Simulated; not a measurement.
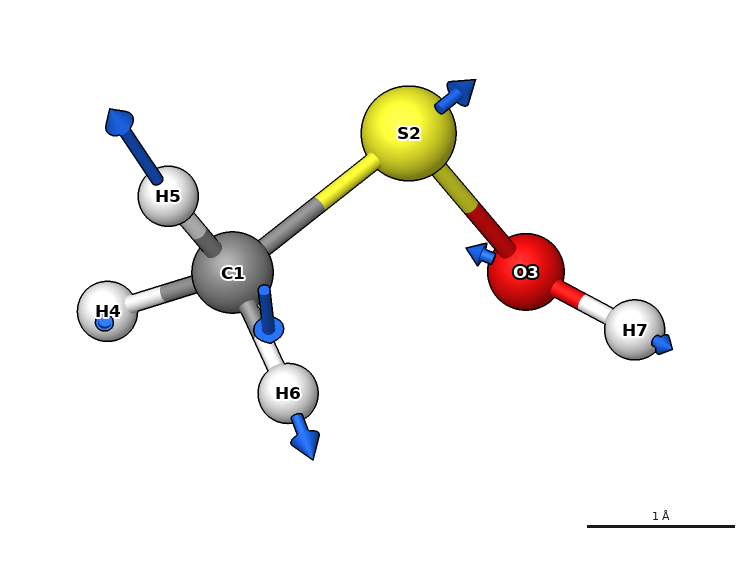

Arrows show the forces on the atoms, 0.1 Å of arrow for 1 eV/Å; forces under a tenth of the largest aren't drawn. Level of theory: r2SCAN0-D4/def2-TZVPP.

Q: On which atom is the force largest, and how large is it?

A: On H5: 8.57 eV/Å.

Q: Which bond do the forces act along most?

A: C1–H5, now 0.933 Å: the forces push its atoms apart, so a first step downhill lengthens it.

List the force components in the frame of the picture (x right, y up, z towards the viewer), in eV/Å.

```json
{"atom": "C1", "Fx": "0.43", "Fy": "−3.72", "Fz": "−5.61"}
{"atom": "S2", "Fx": "2.57", "Fy": "2.07", "Fz": "−1.69"}
{"atom": "O3", "Fx": "−1.96", "Fy": "0.78", "Fz": "−0.35"}
{"atom": "H4", "Fx": "−0.11", "Fy": "−0.38", "Fz": "−1.12"}
{"atom": "H5", "Fx": "−3.30", "Fy": "4.92", "Fz": "6.20"}
{"atom": "H6", "Fx": "1.14", "Fy": "−3.05", "Fz": "1.70"}
{"atom": "H7", "Fx": "1.22", "Fy": "−0.63", "Fz": "0.87"}
```

Time and hardware: the r2SCAN0-D4/def2-TZVPP run behind this (7 atoms in its input) needed 2.3 s (wall time) on 4 threads (processor not recorded). The program was a development build.
